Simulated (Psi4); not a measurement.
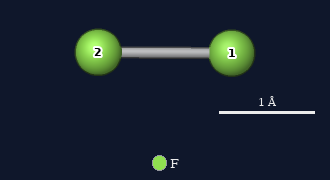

**Figure 1.** The structure as given in the input (ball-and-stick view, seen on its broad side; atoms are numbered from 1 in the order of the input). Bond lengths as drawn: F–F 1.41 Å.

Frequency calculation, with input and output: F2 (part 1 of 4)

The run: frequency calculation of F2, SMILES FF. Method and program: PBE/cc-pVTZ, RKS (Psi4 1.11).

The geometry was optimised with PBE/cc-pVTZ.

### What the program printed
```
Psi4 1.11 release

         ----------------------------------------------------------
                                   FINDIF
         ----------------------------------------------------------

  Using finite-differences of gradients to determine vibrational frequencies and
  normal modes. Resulting frequencies are only valid at stationary points.
    Generating geometries for use with 3-point formula.
    Displacement size will be 5.00e-03.
    Number of atoms is 2.
    Number of irreps is 1.
    Number of SALCs is 3.
    Translations projected? 1. Rotations projected? 0.
    Index of SALCs per irrep:
      1 :  0  1  2
    Number of SALCs per irrep:
      Irrep 1: 3
    Number of geometries (including reference) is 7.
    Number of displacements per irrep:
      Irrep 1: 6
 7 displacements needed ...

  //>>>>>>>>>>>>>>>>>>>>>>>>>>>>>>>>>>>//
  //    FiniteDifference Computations  //
  //<<<<<<<<<<<<<<<<<<<<<<<<<<<<<<<<<<<//

    -----------------------------------------------------------------------
                               Psi4 1.11 release

    h
    h
    h

    -----------------------------------------------------------------------

    Memory:     1.5 GiB
    Threads:    1
                ecpint, einsums, f̶o̶r̶t̶e̶, gauxc, gcp, g̶d̶m̶a̶, geometric, g̶p̶u̶_̶d̶f̶c̶c̶,
                i̶n̶t̶e̶g̶r̶a̶t̶o̶r̶x̶x̶, i̶p̶i̶, libefp, m̶d̶i̶, m̶p̶2̶d̶, m̶r̶c̶c̶, ooo,
                o̶p̶e̶n̶f̶e̶r̶m̶i̶o̶n̶p̶s̶i̶4̶, pcmsolver, p̶s̶i̶4̶f̶o̶c̶k̶c̶i̶, p̶s̶i̶x̶a̶s̶,
                p̶y̶e̶i̶n̶s̶u̶m̶s̶, r̶e̶s̶p̶, s̶i̶m̶i̶n̶t̶, s̶n̶s̶m̶p̶2̶,
                v̶2̶r̶d̶m̶_̶c̶a̶s̶s̶c̶f̶

gradient() will perform analytic gradient computation.

   => Loading Basis Set <=

    Name: CC-PVTZ
    Role: ORBITAL
    Keyword: BASIS

         ---------------------------------------------------------
                                   SCF
                              RKS Reference
                        1 Threads,   1525 MiB Core
         ---------------------------------------------------------

  ==> Geometry <==

    Molecular point group: c1
    Full point group: D_inf_h

    Geometry (in Bohr), charge = 0, multiplicity = 1:

       Center              X                  Y                   Z               Mass
    ------------   -----------------  -----------------  -----------------  -----------------
         F           -1.335436023828    -0.000000000000    -0.000000000000    18.998403162730
         F            1.335436023828     0.000000000000     0.000000000000    18.998403162730

  Running in c1 symmetry.

  Rotational constants: A = ************  B =      0.88838  C =      0.88838 [cm^-1]
  Rotational constants: A = ************  B =  26633.09658  C =  26633.09658 [MHz]
  Nuclear repulsion =   30.327173505406826

  Charge       = 0
  Multiplicity = 1
  Electrons    = 18
  Nalpha       = 9
  Nbeta        = 9

  ==> Algorithm <==

  SCF Algorithm Type is PK.
  DIIS enabled.
  MOM disabled.
  Fractional occupation disabled.
  Guess Type is SAD.
  Energy threshold   = 1.00e-08
  Density threshold  = 1.00e-08
  Integral threshold = 1.00e-12

  ==> Primary Basis <==

  Basis Set: CC-PVTZ
    Blend: CC-PVTZ
    Number of shells: 20
    Number of basis functions: 60
    Number of Cartesian functions: 70
    Spherical Harmonics?: true
    Max angular momentum: 3

  ==> DFT Potential <==

   => LibXC <=

    Version 7.1.2

   => Composite Functional: PBE <=

    PBE GGA Exchange-Correlation Functional

    Deriv               =              1
    GGA                 =           TRUE
    Meta                =          FALSE

    Exchange Hybrid     =          FALSE
    MP2 Hybrid          =          FALSE

   => Exchange Functionals <=

    1.0000     XC_GGA_X_PBE

   => Correlation Functionals <=

    1.0000     XC_GGA_C_PBE

   => LibXC Density Thresholds  <==

    XC_GGA_C_PBE:  1.00E-12
    XC_GGA_X_PBE:  1.00E-15

   => Molecular Quadrature <=

    Radial Scheme          =       TREUTLER
    Pruning Scheme         =           NONE
    Nuclear Scheme         =       TREUTLER

    Blocking Scheme        =         OCTREE
    BS radius alpha        =              1
    Pruning alpha          =              1
    Radial Points          =             99
    Spherical Points       =            590
    Total Points           =         110188
    Total Blocks           =            900
    Max Points             =            256
    Max Functions          =             60
    Weights Tolerance      =       1.00E-15

  ==> Integral Setup <==

  Using in-core PK algorithm.
   Calculation information:
      Number of atoms:                   2
      Number of AO shells:              20
      Number of primitives:             52
      Number of atomic orbitals:        70
      Number of basis functions:        60

      Integral cutoff                 1.00e-12
      Number of threads:                 1

  Performing in-core PK
  Using 3350730 doubles for integral storage.
  We computed 22155 shell quartets total.
  Whereas there are 22155 unique shell quartets.

  ==> DiskJK: Disk-Based J/K Matrices <==

    J tasked:                  Yes
    K tasked:                   No
    wK tasked:                  No
    Memory [MiB]:              963
    Schwarz Cutoff:          1E-12

  Cached 100.0% of DFT collocation blocks in 0.177 [GiB].

  Minimum eigenvalue in the overlap matrix is 1.5389646806E-02.
  Reciprocal condition number of the overlap matrix is 4.8036826335E-03.
    Using symmetric orthogonalization.

  ==> Pre-Iterations <==

  SCF Guess: Superposition of Atomic Densities via on-the-fly atomic UHF (no occupation information).

   -------------------------
    Irrep   Nso     Nmo
   -------------------------
     A         60      60
   -------------------------
    Total      60      60
   -------------------------

  ==> Iterations <==

                        Total Energy        Delta E     RMS |[F,P]|

   @RKS iter SAD:  -199.17632397987475   -1.99176e+02   0.00000e+00
   @RKS iter   1:  -199.39826795896136   -2.21944e-01   3.69108e-03 DIIS/ADIIS
   @RKS iter   2:  -199.40330381257442   -5.03585e-03   2.58121e-03 DIIS/ADIIS
   @RKS iter   3:  -199.40895350473698   -5.64969e-03   4.51448e-04 DIIS/ADIIS
   @RKS iter   4:  -199.40911803984244   -1.64535e-04   1.42874e-04 DIIS/ADIIS
   @RKS iter   5:  -199.40913816830920   -2.01285e-05   1.28800e-06 DIIS
   @RKS iter   6:  -199.40913817012157   -1.81237e-09   5.73906e-08 DIIS
   @RKS iter   7:  -199.40913817012549   -3.92220e-12   3.01202e-09 DIIS
  Energy and wave function converged.

  ==> Post-Iterations <==

   Electrons on quadrature grid:
      Ntotal   =   18.0000000564 ; deviation = 5.641e-08

    Orbital Energies [Eh]
    ---------------------

    Doubly Occupied:

       1A    -24.356376     2A    -24.356364     3A     -1.238358
       4A     -1.006997     5A     -0.556740     6A     -0.461528
       7A     -0.461528     8A     -0.337008     9A     -0.337008

    Virtual:

      10A     -0.202681    11A      0.576062    12A      0.618903
      13A      0.618903    14A      0.716639    15A      0.751191
      16A      0.751191    17A      0.865067    18A      1.400549
      19A      1.530621    20A      1.530621    21A      1.733690
      22A      1.733690    23A      1.935853    24A      1.950468
      25A      1.950468    26A      2.397572    27A      2.397572
      28A      2.872345    29A      4.122524    30A      4.254434
      31A      4.254434    32A      4.417984    33A      4.417984
      34A      5.024312    35A      6.267782    36A      6.267782
      37A      6.283878    38A      6.517232    39A      6.517232
      40A      6.673351    41A      6.673351    42A      6.699402
      43A      6.699402    44A      6.785754    45A      6.785754
      46A      7.115982    47A      7.115982    48A      7.426426
      49A      7.949242    50A      7.949242    51A      7.963830
      52A      7.963830    53A      8.111337    54A      8.111337
      55A      8.188776    56A      8.607962    57A      8.607962
      58A      9.159757    59A      9.496524    60A      9.957034

    Final Occupation by Irrep:
              A
    DOCC [     9 ]
    NA   [     9 ]
    NB   [     9 ]

  @RKS Final Energy:  -199.40913817012549

   => Energetics <=

    Nuclear Repulsion Energy =             30.3271735054068259
    One-Electron Energy =                -338.5792053449941932
    Two-Electron Energy =                 129.4128286721090433
    DFT Exchange-Correlation Energy =     -20.5699350026471919
    Empirical Dispersion Energy =           0.0000000000000000
    VV10 Nonlocal Energy =                  0.0000000000000000
    Total Energy =                       -199.4091381701254875

Computation Completed

Properties will be evaluated at   0.000000,   0.000000,   0.000000 [a0]

Properties computed using the SCF density matrix

 Multipole Moments:

 ------------------------------------------------------------------------------------
     Multipole            Electronic (a.u.)      Nuclear  (a.u.)        Total (a.u.)
 ------------------------------------------------------------------------------------

 L = 1.  Multiply by 2.5417464519 to convert [e a0] to [Debye]
 Dipole X            :         -0.0000000            0.0000000           -0.0000000
 Dipole Y            :         -0.0000000            0.0000000           -0.0000000
 Dipole Z            :         -0.0000000            0.0000000           -0.0000000
 Magnitude           :                                                    0.0000000

 ------------------------------------------------------------------------------------

	total time  =          4 seconds =       0.07 minutes

         ------------------------------------------------------------
                                   SCF GRAD
         ------------------------------------------------------------

  ==> Geometry <==

    Molecular point group: c1
    Full point group: D_inf_h

    Geometry (in Bohr), charge = 0, multiplicity = 1:

       Center              X                  Y                   Z               Mass
    ------------   -----------------  -----------------  -----------------  -----------------
         F           -1.335436023828    -0.000000000000    -0.000000000000    18.998403162730
         F            1.335436023828     0.000000000000     0.000000000000    18.998403162730

  Nuclear repulsion =   30.327173505406826

  ==> Basis Set <==

  Basis Set: CC-PVTZ
    Blend: CC-PVTZ
    Number of shells: 20
    Number of basis functions: 60
    Number of Cartesian functions: 70
    Spherical Harmonics?: true
    Max angular momentum: 3

  ==> DirectJKGrad: Integral-Direct SCF Gradients <==

    Gradient:                    1
    J tasked:                  Yes
    K tasked:                   No
    wK tasked:                  No
    Integrals threads:           1
    Schwarz Cutoff:          1E-12

   => Molecular Quadrature <=

    Radial Scheme          =       TREUTLER
    Pruning Scheme         =           NONE
    Nuclear Scheme         =       TREUTLER

    Blocking Scheme        =         OCTREE
    BS radius alpha        =              1
    Pruning alpha          =              1
    Radial Points          =             99
    Spherical Points       =            590
    Total Points           =         110188
    Total Blocks           =            900
    Max Points             =            256
    Max Functions          =             60
    Weights Tolerance      =       1.00E-15

  -Total Gradient:
     Atom            X                  Y                   Z
    ------   -----------------  -----------------  -----------------
       1        0.000006657191    -0.000000000000     0.000000000000
       2       -0.000006657191     0.000000000000    -0.000000000000

	total time  =          2 seconds =       0.03 minutes

    Psi4 run time: 0:00:05.49

    -----------------------------------------------------------------------
                               Psi4 1.11 release

    h
    h
    h

    -----------------------------------------------------------------------

    Memory:     1.5 GiB
    Threads:    1
                ecpint, einsums, f̶o̶r̶t̶e̶, gauxc, gcp, g̶d̶m̶a̶, geometric, g̶p̶u̶_̶d̶f̶c̶c̶,
                i̶n̶t̶e̶g̶r̶a̶t̶o̶r̶x̶x̶, i̶p̶i̶, libefp, m̶d̶i̶, m̶p̶2̶d̶, m̶r̶c̶c̶, ooo,
                o̶p̶e̶n̶f̶e̶r̶m̶i̶o̶n̶p̶s̶i̶4̶, pcmsolver, p̶s̶i̶4̶f̶o̶c̶k̶c̶i̶, p̶s̶i̶x̶a̶s̶,
                p̶y̶e̶i̶n̶s̶u̶m̶s̶, r̶e̶s̶p̶, s̶i̶m̶i̶n̶t̶, s̶n̶s̶m̶p̶2̶,
                v̶2̶r̶d̶m̶_̶c̶a̶s̶s̶c̶f̶

gradient() will perform analytic gradient computation.

  ==> Geometry <==

    Molecular point group: c1
    Full point group: D_inf_h

    Geometry (in Bohr), charge = 0, multiplicity = 1:

       Center              X                  Y                   Z               Mass
    ------------   -----------------  -----------------  -----------------  -----------------
         F           -1.336247165020    -0.000000000000    -0.000000000000    18.998403162730
         F            1.336247165020     0.000000000000     0.000000000000    18.998403162730

  Running in c1 symmetry.

  Rotational constants: A = ************  B =      0.88731  C =      0.88731 [cm^-1]
  Rotational constants: A = ************  B =  26600.77226  C =  26600.77226 [MHz]
  Nuclear repulsion =   30.308764022254042

  Charge       = 0
  Multiplicity = 1
  Electrons    = 18
  Nalpha       = 9
  Nbeta        = 9

   => Molecular Quadrature <=

    Radial Scheme          =       TREUTLER
    Pruning Scheme         =           NONE
    Nuclear Scheme         =       TREUTLER

    Blocking Scheme        =         OCTREE
    BS radius alpha        =              1
    Pruning alpha          =              1
    Radial Points          =             99
    Spherical Points       =            590
    Total Points           =         110180
    Total Blocks           =            900
    Max Points             =            256
    Max Functions          =             60
    Weights Tolerance      =       1.00E-15

  ==> DiskJK: Disk-Based J/K Matrices <==

    J tasked:                  Yes
    K tasked:                   No
    wK tasked:                  No
    Memory [MiB]:              963
    Schwarz Cutoff:          1E-12

  Cached 100.0% of DFT collocation blocks in 0.176 [GiB].

  Minimum eigenvalue in the overlap matrix is 1.5417598935E-02.
  Reciprocal condition number of the overlap matrix is 4.8142316748E-03.
    Using symmetric orthogonalization.

  ==> Iterations <==

                        Total Energy        Delta E     RMS |[F,P]|

   @RKS iter SAD:  -199.17550258141597   -1.99176e+02   0.00000e+00
   @RKS iter   1:  -199.39828948645348   -2.22787e-01   3.68718e-03 DIIS/ADIIS
   @RKS iter   2:  -199.40331314514208   -5.02366e-03   2.57881e-03 DIIS/ADIIS
   @RKS iter   3:  -199.40895317288152   -5.64003e-03   4.51299e-04 DIIS/ADIIS
   @RKS iter   4:  -199.40911759042319   -1.64418e-04   1.42811e-04 DIIS/ADIIS
   @RKS iter   5:  -199.40913770433403   -2.01139e-05   1.28597e-06 DIIS
   @RKS iter   6:  -199.40913770614199   -1.80796e-09   5.73242e-08 DIIS
   @RKS iter   7:  -199.40913770614577   -3.78009e-12   3.01905e-09 DIIS
  Energy and wave function converged.

  ==> Post-Iterations <==

   Electrons on quadrature grid:
      Ntotal   =   18.0000000571 ; deviation = 5.705e-08

    Final Occupation by Irrep:
              A
    DOCC [     9 ]
    NA   [     9 ]
    NB   [     9 ]

  @RKS Final Energy:  -199.40913770614577

   => Energetics <=

    Nuclear Repulsion Energy =             30.3087640222540422
    One-Electron Energy =                -338.5431966785982922
    Two-Electron Energy =                 129.3947991281832515
    DFT Exchange-Correlation Energy =     -20.5695041779847649
    Empirical Dispersion Energy =           0.0000000000000000
    VV10 Nonlocal Energy =                  0.0000000000000000
    Total Energy =                       -199.4091377061457706

Computation Completed

Properties will be evaluated at   0.000000,   0.000000,   0.000000 [a0]

Properties computed using the SCF density matrix

 Multipole Moments:

 ------------------------------------------------------------------------------------
     Multipole            Electronic (a.u.)      Nuclear  (a.u.)        Total (a.u.)
 ------------------------------------------------------------------------------------

 L = 1.  Multiply by 2.5417464519 to convert [e a0] to [Debye]
 Dipole X            :          0.0000000            0.0000000            0.0000000
 Dipole Y            :         -0.0000000            0.0000000           -0.0000000
 Dipole Z            :         -0.0000000            0.0000000           -0.0000000
 Magnitude           :                                                    0.0000000

 ------------------------------------------------------------------------------------

	total time  =          3 seconds =       0.05 minutes

         ------------------------------------------------------------
                                   SCF GRAD
         ------------------------------------------------------------

  ==> Geometry <==

    Molecular point group: c1
    Full point group: D_inf_h

    Geometry (in Bohr), charge = 0, multiplicity = 1:
```

Cost: the Psi4 run behind this (2 atoms in its input) needed 37 s of wall time on one thread of Intel Xeon Platinum 8259CL (Skylake/Cascade Lake). The command was `psi4 -i f2.in -o f2.out -n 1`. The host was shared, so the time is rough.
